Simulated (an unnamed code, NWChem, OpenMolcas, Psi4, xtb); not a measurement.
Loss of HF: C3H5F3 → C3H4F2 + HF

Gas-phase species: C3H5F3 `CC(F)C(F)F`, singlet; C3H4F2 `C/C(F)=C/F`, singlet; HF (hydrogen fluoride), singlet. This is a balance of energies; it says nothing on the path, which may need atoms to shift.

Shapes, held fixed at every level: PBE0-D4/def2-TZVP. Flexible molecules stand in one conformer, not always the lowest. Programs: unnamed code, NWChem 7.3.0, OpenMolcas 26.06, xtb 6.7.1. A level may come from different programs for different species; with the same settings they agree closely. Electronic energies: no zero-point or thermal term.

```csv
level,kind,ΔE (kJ/mol),less CCSD(T)/CBS estimate
GFN0-xTB,semi-empirical,+131.0,+35.0
HF/def2-SVP,Hartree–Fock,+134.1,+38.1
PBE-D4/def2-TZVPP,GGA,+95.3,-0.7
B3LYP/6-31G* (spherical functions),global hybrid,+154.1,+58.1
B3LYP-D4/def2-TZVPP,global hybrid,+94.1,-1.9
PBE0-D4/def2-TZVPP,global hybrid,+107.4,+11.4
MP2/def2-TZVPP,perturbation theory,+99.2,+3.2
CCSD(T)/def2-TZVPP,coupled cluster or CI,+100.3,+4.3
CCSD(T)/CBS estimate,coupled cluster or CI,+96.0,0.0
```

The highest level, CCSD(T)/CBS estimate, gives ΔE = +96.0 kJ/mol; the levels span +94.1 to +154.1. The column of differences is taken from that level and isn't an error. No measured value is set beside it here. The CBS estimate extrapolates MP2 from def2-TZVPP and def2-QZVPP and adds CCSD(T) − MP2 in the triple-zeta set, cores frozen.

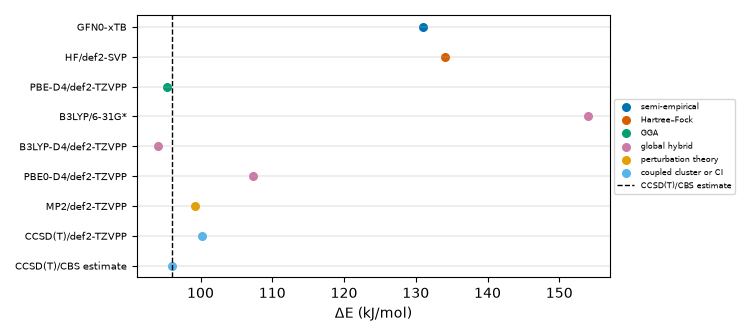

The values of the table, level by level.

Timing: CCSD(T)/def2-TZVPP single point in the unnamed code (3 runs, 2 to 11 atoms), 0.25 s to 6 min each on 2 to 4 threads. Each time covers all that its run computed. Some hosts were shared with other jobs. The unnamed code was a development build.
